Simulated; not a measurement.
# Barriers and T(E) in Si/CeO2/NiSi2, part 5 of 5

Wanted: barrier heights, local density of states and T(E) for Si/CeO2/NiSi2. The semiconductor is Si diamond(111), undoped, with its far face capped by hydrogen, and the metal is NiSi2 fluorite(111), with CeO2 fluorite(111) between them (whole trilayers). After relaxation the nearest pair at the metal is Si–O at 1.70 Å, along the normal. The common net has a side of 3.861 Å, which strains the semiconductor by -0.2 %, the layer between by +0.0 % and the metal by +0.6 %, against typed lattice constants near PBE's. The first steps treat the bulk crystals alone.

PBE DFT, plane waves, PAW files (the session's first sound run).

So far. Step 7 (T(E) from the semiconductor into the metal, atomic …): The semiconductor's channels close between -0.45 and +0.20 eV. In the worse lead the potential repeats within 29 meV, which the program flags as too much for a lead, so the lead is short or a field runs through it.

**9. The first cell with another functional, cutoff 500 eV**

This step: r2SCAN DFT, plane waves, PAW files; ballistic transmission by layer matching between semi-infinite leads.

System of this step: Si/CeO2/NiSi2. The cell holds 53 atoms: 37 Si, 4 O, 2 Ce, 9 Ni and 1 H. Its edges and angles: a = 3.861 Å, b = 3.861 Å, c = 93.346 Å, α = 90.0°, β = 90.0°, γ = 120.0°. Regions: left electrode, 20 atoms (20 Si); barrier, 6 atoms (4 O and 2 Ce); right electrode, 26 atoms (17 Si and 9 Ni). Vacuum lies along c.

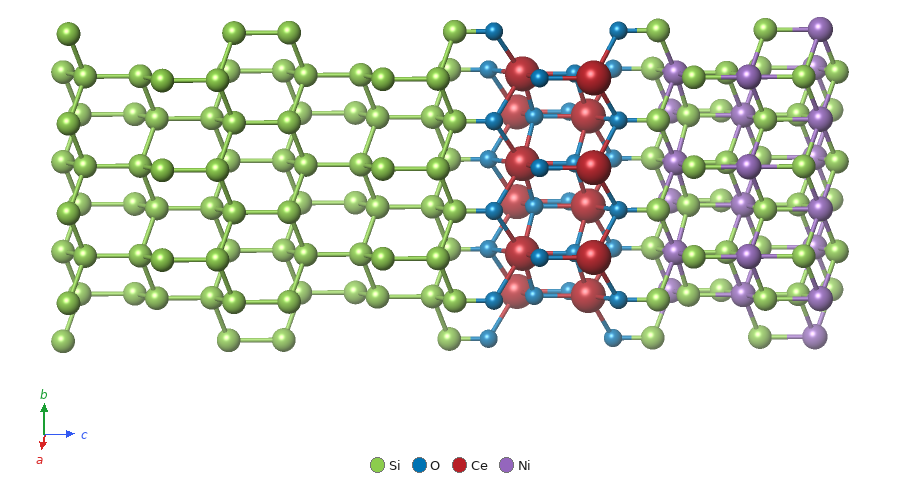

The cell of this step (silicon green, oxygen blue, cerium red, nickel purple, hydrogen orange). Drawn is a stretch of 33 Å of the 65 Å that the atoms span along c, seen along the normal of the bc plane, with neighbouring cells across it.

r2SCAN opens the gap somewhat, so the first cell is run again with it to see how the barriers share the change.

The input, input.yaml:

```yaml
crystal:
  lattice:
    - [3.861, 0.0, 0.0]
    - [-1.9305, 3.343724084, 0.0]
    - [0.0, 0.0, 93.3463201507]
  atoms:
    - { symbol: Si, position: [0.66666667, 0.33333333, 0.1660483239] }
    - { symbol: Si, position: [0.0, 0.0, 0.1745333931] }
    - { symbol: Si, position: [0.0, 0.0, 0.1999036906] }
    - { symbol: Si, position: [0.33333333, 0.66666667, 0.2083887598] }
    - { symbol: Si, position: [0.33333333, 0.66666667, 0.2337590572] }
    - { symbol: Si, position: [0.66666667, 0.33333333, 0.2422441265] }
    - { symbol: Si, position: [0.66666667, 0.33333333, 0.2676144239] }
    - { symbol: Si, position: [0.0, 0.0, 0.2760994932] }
    - { symbol: Si, position: [0.0, 0.0, 0.3014697906] }
    - { symbol: Si, position: [0.33333333, 0.66666667, 0.3099548599] }
    - { symbol: Si, position: [0.33333333, 0.66666667, 0.3353251573] }
    - { symbol: Si, position: [0.66666667, 0.33333333, 0.3438102266] }
    - { symbol: Si, position: [0.66666667, 0.33333333, 0.369180524] }
    - { symbol: Si, position: [0.0, 0.0, 0.3776655933] }
    - { symbol: Si, position: [0.0, 0.0, 0.4030358907] }
    - { symbol: Si, position: [0.33333333, 0.66666667, 0.4115209599] }
    - { symbol: Si, position: [0.33333333, 0.66666667, 0.4368912574] }
    - { symbol: Si, position: [0.66666667, 0.33333333, 0.4453763266] }
    - { symbol: Si, position: [0.66666667, 0.33333333, 0.4707120407] }
    - { symbol: Si, position: [0.0, 0.0, 0.4792515112] }
    - { symbol: O, position: [0.0, 0.0, 0.4973136877] }
    - { symbol: Ce, position: [0.33333333, 0.66666667, 0.5112613761] }
    - { symbol: O, position: [0.66666667, 0.33333333, 0.5175365352] }
    - { symbol: O, position: [0.33333333, 0.66666667, 0.5353924675] }
    - { symbol: Ce, position: [0.66666667, 0.33333333, 0.5424108689] }
    - { symbol: O, position: [0.0, 0.0, 0.5546225102] }
    - { symbol: Si, position: [0.0, 0.0, 0.5728691453] }
    - { symbol: Ni, position: [0.33333333, 0.66666667, 0.5818291289] }
    - { symbol: Si, position: [0.66666667, 0.33333333, 0.5884925973] }
    - { symbol: Si, position: [0.33333333, 0.66666667, 0.6052897246] }
    - { symbol: Ni, position: [0.66666667, 0.33333333, 0.6137664748] }
    - { symbol: Si, position: [0.0, 0.0, 0.622243225] }
    - { symbol: Si, position: [0.66666667, 0.33333333, 0.6390403523] }
    - { symbol: Ni, position: [0.0, 0.0, 0.6475171025] }
    - { symbol: Si, position: [0.33333333, 0.66666667, 0.6559938527] }
    - { symbol: Si, position: [0.0, 0.0, 0.67279098] }
    - { symbol: Ni, position: [0.33333333, 0.66666667, 0.6812677302] }
    - { symbol: Si, position: [0.66666667, 0.33333333, 0.6897444804] }
    - { symbol: Si, position: [0.33333333, 0.66666667, 0.7065416077] }
    - { symbol: Ni, position: [0.66666667, 0.33333333, 0.7150183579] }
    - { symbol: Si, position: [0.0, 0.0, 0.7234951082] }
    - { symbol: Si, position: [0.66666667, 0.33333333, 0.7402922354] }
    - { symbol: Ni, position: [0.0, 0.0, 0.7487689856] }
    - { symbol: Si, position: [0.33333333, 0.66666667, 0.7572457359] }
    - { symbol: Si, position: [0.0, 0.0, 0.7740428631] }
    - { symbol: Ni, position: [0.33333333, 0.66666667, 0.7825196133] }
    - { symbol: Si, position: [0.66666667, 0.33333333, 0.7909963636] }
    - { symbol: Si, position: [0.33333333, 0.66666667, 0.8077934908] }
    - { symbol: Ni, position: [0.66666667, 0.33333333, 0.8162702411] }
    - { symbol: Si, position: [0.0, 0.0, 0.8247469913] }
    - { symbol: Si, position: [0.66666667, 0.33333333, 0.8415441185] }
    - { symbol: Ni, position: [0.0, 0.0, 0.8500208688] }
    - { symbol: H, position: [0.66666667, 0.33333333, 0.1499791312] }
kpoints:
  mp_grid: { grid: [8, 8, 1] }
scf:
  occupations: { method: fermi_dirac, width: 0.1 }
  max_iter: 150
hamiltonian:
  xc: r2scan
efield:
  axis: 3
  dipole_correction: true
output:
  transmission:
    kmesh: [12, 12]
    e_range: [-2.5, 2.5]
    de: 0.05
    leads: [[8, 10], [38, 41]]
  dos: { projected: true, e_range: [-6, 5], de: 0.05 }
  write_potential: true
  write_density: true
  volumetric_format: npy
```

The run is started by

```bash
$ dft run input.yaml --threads 8 --pin off --max-ram 24576MiB --backend cpu --events-out ev --progress --plain --runs-dir out
```

Numbers of over 12 decimals in the logs are rounded to 6 here.

Output:

```text
[...]
Crystal: 53 atoms, lattice volume = 1205.112 Å³
Basis set: ecut = 500 eV, 30359 PW (Γ), exchange–correlation on 120×120×2880 points (64 copies of the dense FFT grid, shifted against one another)
Bands: 233, of which v1, the nominal top of the filled ones, is band 180 counted from 1 (179 counted from 0)
Symmetry: 6 space group operations
[...]
k-points: 10 of 64 (time reversal used)
[...]
SCF iter   1: F=—  HF=-91760.124327 eV  |F-HF|=—  |Δ(HF+E_count)|=         —  Δρ=9.18e-2  dr2=3.03e2  dr2_τ=3.44e0  ethr=3.10e-3  p=0.000 e·Å  D=4.38e-8 V/Å  ΔV_dip=-0.00 eV  dr2_dipole=2.10e2  V_vac-E_F(+/−)=7.26/7.26 eV  ⟨swp⟩=9.5  Hψ=12689  notcnv=0  defer=57
[...]
SCF iter  13: F=—  HF=-91741.736228 eV  |F-HF|=—  |Δ(HF+E_count)|=         —  Δρ=1.28e-3  dr2=1.05e-1  dr2_τ=7.39e-4  ethr=2.24e-6  p=0.012 e·Å  D=1.76e-3 V/Å  ΔV_dip=-0.16 eV  dr2_dipole=2.44e-2  V_vac-E_F(+/−)=4.04/4.20 eV  ⟨swp⟩=3.1  Hψ=3217  notcnv=0  defer=45
[...]
iteration 13: the lowest order of the open f orbitals that was found in this iteration's bands is taken; no other order was found there
SCF iter  14: F=—  HF=-91741.748403 eV  |F-HF|=—  |Δ(HF+E_count)|=   1.22e-2  Δρ=9.16e-4  dr2=7.05e-2  dr2_τ=1.19e-4  ethr=2.24e-6  p=0.009 e·Å  D=1.42e-3 V/Å  ΔV_dip=-0.13 eV  dr2_dipole=1.87e-2  V_vac-E_F(+/−)=4.04/4.18 eV  ⟨swp⟩=2.2  Hψ=2643  notcnv=0  defer=44
[...]
SCF iter  24: F=-91741.761406 eV  HF=-91741.761406 eV  |F-HF|=2.39e-8  |Δ(HF+E_count)|=   3.11e-8  Δρ=1.48e-6  dr2=4.72e-8  dr2_τ=6.46e-10  ethr=2.79e-11  p=0.009 e·Å  D=1.40e-3 V/Å  ΔV_dip=-0.13 eV  dr2_dipole=3.55e-9  V_vac-E_F(+/−)=4.05/4.18 eV  ⟨swp⟩=17.9  Hψ=11888  notcnv=0
SCF 1 converged in 24 iterations: F = -91741.761406 eV  dr2 = 4.72e-8
[...]
transmission: 124 of 1178 steps passed
transmission: 248 of 1178 steps passed
[...]
transmission: 1178 of 1178 steps passed
[...]
SCF converged after 24 iterations
Free energy (F): -91741.761406 eV
[...]
Internal energy: -91741.179304 eV  (E = F + TS)
E sigma→0 (E₀):  -91741.470355 eV
Entropy (-TS):   -0.582102 eV (-10.983 meV/atom)
Fermi energy:    5.707313 eV
Dipole field:    D = 0.001371 V/Å  (p = 0.009131 e·Å, saw-weighted, corrected)
Work function:   Φ+ = 4.0550 eV   Φ− = 4.1829 eV
[...]
--- Band table (eV; the first three rows and the last of 10) ---
  k-point 0: bands = [... 176 lower, 6.1558, 6.2521, 6.2597, 6.2597, 6.2919, 6.2919, 6.3516, 6.3516, ... 49 higher]
  k-point 1: bands = [... 176 lower, 6.0562, 6.0956, 6.1274, 6.1561, 6.2082, 6.2174, 6.2335, 6.2768, ... 49 higher]
  k-point 2: bands = [... 176 lower, 5.4365, 5.5351, 5.6690, 5.6797, 5.7167, 5.9083, 5.9790, 6.0297, ... 49 higher]
  k-point 9: bands = [... 176 lower, 4.0915, 4.7341, 4.9117, 5.3340, 5.6349, 5.9319, 5.9543, 6.0062, ... 49 higher]
--- Transmission ---
  basis      : 139 plane waves across, 62 finite elements along
  points     : 19, standing for a mesh of 12 x 12
[...]
channels       : 0.000000e0 a spin
[...]
slowest decay  : 0.0962 /Å at (0.4167, 0.0000)
[...]
channels       : 8.680556e-1 a spin
[...]
slowest decay  : 0.0356 /Å at (0.4167, 0.1667)
  junction   : crystal 0 to crystal 1, 30.51 to 65.17 Å
    transmission   : 0.000000e0 a spin
[...]
```

The job ended after 14 min (8 threads of Arm Neoverse V1, shared host; peak memory 15 GiB).

This step gave:

* free energy: -91741.7614 eV
* Fermi energy: 5.707 eV
* channels of the upper lead: 0.8681
* step of the lead's Hamiltonian: 33.6 meV
* potential step in the upper lead: 4.1 meV
* work function, upper face: 4.055 eV
* work function, lower face: 4.183 eV
* dipole moment: 0.009131 e·Å
* dipole field: 0.001371 V/Å

One spin. Transmission, zone mean against energy, zero at the Fermi level:

| energy (eV) | transmission, zone mean |
| --- | --- |
| -2.5000 | 9.4e-4 |
| -2.2500 | 4.8e-4 |
| -2.0000 | 3.5e-4 |
| -1.7500 | 2.2e-4 |
| -1.5000 | 1.2e-4 |
| -1.2500 | 5.7e-5 |
| -1.0000 | 2.8e-5 |
| -0.7500 | 3.1e-6 |
| -0.5000 | 0 |
| -0.2500 | 0 |
| 0.0000 | 0 |
| 0.2500 | 0.00463 |
| 0.5000 | 0.0772 |
| 0.5500 | 0.174 |
| 0.7500 | 0.162 |
| 1.0000 | 0.00381 |
| 1.2500 | 0.00825 |
| 1.5000 | 0.00887 |
| 1.7500 | 0.0403 |
| 1.8000 | 0.0845 |
| 2.0000 | 0.00908 |
| 2.2000 | 0.191 |
| 2.2500 | 0.159 |
| 2.3500 | 0.227 |
| 2.5000 | 0.202 |

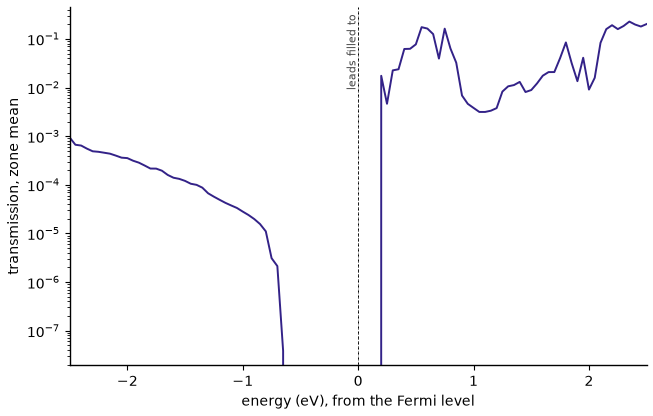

Transmission, zone mean against energy.

One spin. Table of open channels, zone mean by energy, zero at the Fermi level:

| energy (eV) | lower lead | upper lead |
| --- | --- | --- |
| -2.500 | 1.59 | 1.80 |
| -2.000 | 1.22 | 1.80 |
| -1.500 | 0.646 | 1.48 |
| -1.000 | 0.188 | 1.02 |
| -0.500 | 0 | 0.604 |
| 0.000 | 0 | 0.868 |
| 0.500 | 0.292 | 1.41 |
| 1.000 | 0.833 | 1.80 |
| 1.500 | 1.40 | 1.55 |
| 2.000 | 2.15 | 0.896 |
| 2.500 | 1.83 | 2.93 |

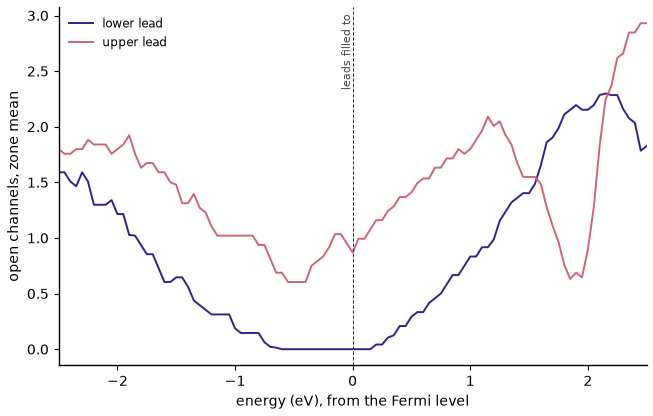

Open channels, zone mean, plotted against energy.

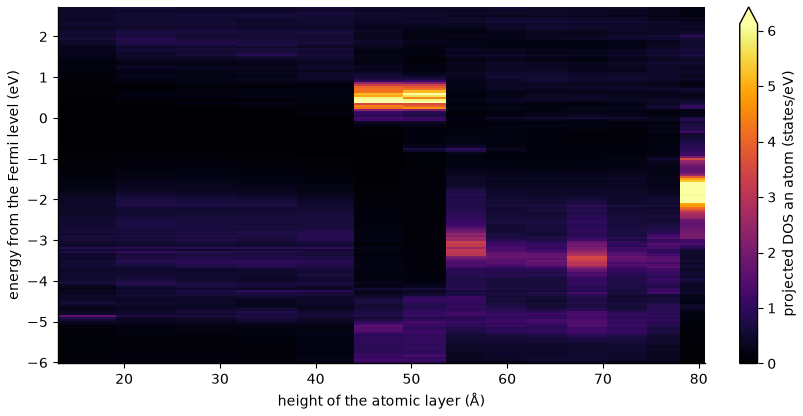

Projected DOS an atom over height of the atomic layer and energy from the Fermi level. Layers: H Si Si Si Si Si Si Si Si Si Si Si Si Si Si Si Si Si Si Si Si O Ce O O Ce O Si Ni Si Si Ni Si Si Ni Si Si Ni Si Si Ni Si Si Ni Si Si Ni Si Si Ni Si Si Ni; projections on atoms miss part of the total, and the computed bands can run out at the top of the range; a column is the mean of 4 neighbouring layers, the last of those left over.

The semiconductor's channels close between -0.65 and +0.20 eV. In the worse lead the potential repeats within 34 meV, which the program flags as too much for a lead, so the lead is short or a field runs through it.

**10. Outcome**

```yaml
valence_edge_of_the_semiconductor_lead_against_the_fermi_level_6_planes: -0.45 eV
conduction_edge_of_the_semiconductor_lead_against_the_fermi_level_6_planes: +0.20 eV
valence_edge_of_the_semiconductor_lead_against_the_fermi_level_9_planes: -0.45 eV
conduction_edge_of_the_semiconductor_lead_against_the_fermi_level_9_planes: +0.20 eV
valence_edge_of_the_semiconductor_lead_against_the_fermi_level_12_planes: -0.45 eV
conduction_edge_of_the_semiconductor_lead_against_the_fermi_level_12_planes: +0.20 eV
valence_edge_of_the_semiconductor_lead_against_the_fermi_level_r2scan: -0.65 eV
conduction_edge_of_the_semiconductor_lead_against_the_fermi_level_r2scan: +0.20 eV
```

In words: The metal's Fermi level lies in the gap of the semiconductor, 0.20 eV under the first conduction channel and 0.45 eV over the last valence one, as read in the lead, away from the contact; bands can bend on the way there. The edges are read from the typed mesh and energy grid, to 0.05 eV at best; the semiconductor's potential still steps by 32 meV a period, so they depend on where the lead is cut. Adding 6 atomic planes to the layer under the metal moves the conduction edge by +0.00 eV, about one grid step or less. r2SCAN moves the edges to -0.65 and +0.20 eV, 0.85 eV apart on the grid against 0.65 eV. The semiconductor is undoped and only a few nanometres thick, with its far face capped by hydrogen. A semilocal functional narrows gaps, and the two barriers add up to the gap, so their sum is too small. No spin-orbit coupling, phonons, disorder or image charges enter; the interfaces are ordered, one cell wide and lattice-matched by strain. Semilocal gaps are too small, which can bring a band edge of the barrier nearer to the Fermi level than it is.

[Logs are printed without paths, hosts, clocks, repeated set-up lines and the standing remarks that a program may print on its own settings, such as how far it seeks lower states.]

[Hosts, paths, dates, database ids (printed as entryN), source tags and the programs' standing remarks are cut or masked in the printed files.]
